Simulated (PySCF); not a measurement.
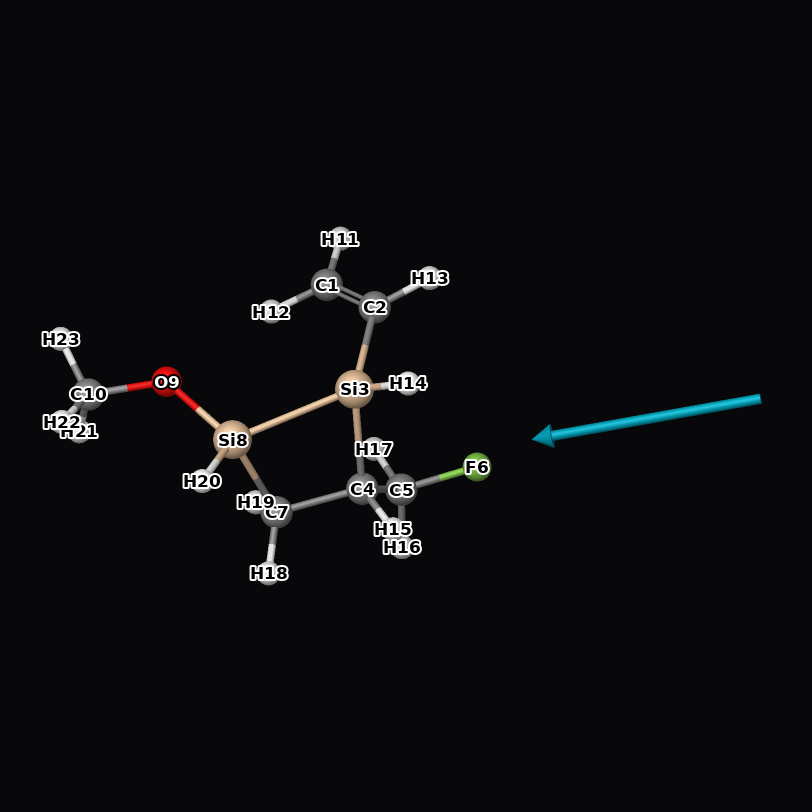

The arrow beside the molecule shows the direction of the dipole moment, from the negative to the positive end (its length means nothing). Computed geometry: GFN2-xTB optimisation. No frequency run is at hand to confirm it as a minimum. Properties computed with PBE0/pcSseg-1, gas phase (PySCF 2.14.0).

### Estimate the dipole moment.

3.08 D; it points from the side of F6, H13 to the side of H21, H22, H23 (the outermost atoms at the two ends).

The geometry is semi-empirical. Around Si such bond lengths and angles can be off by a tenth of an ångström or more and by several degrees, and values that hang on the shape move with them.

The PBE0/pcSseg-1 NMR shielding run behind this (23 atoms in its input) took 2.1 min on one thread of Arm Neoverse N1, with a peak memory of 1.1 GiB. The host was shared, so the time is rough.
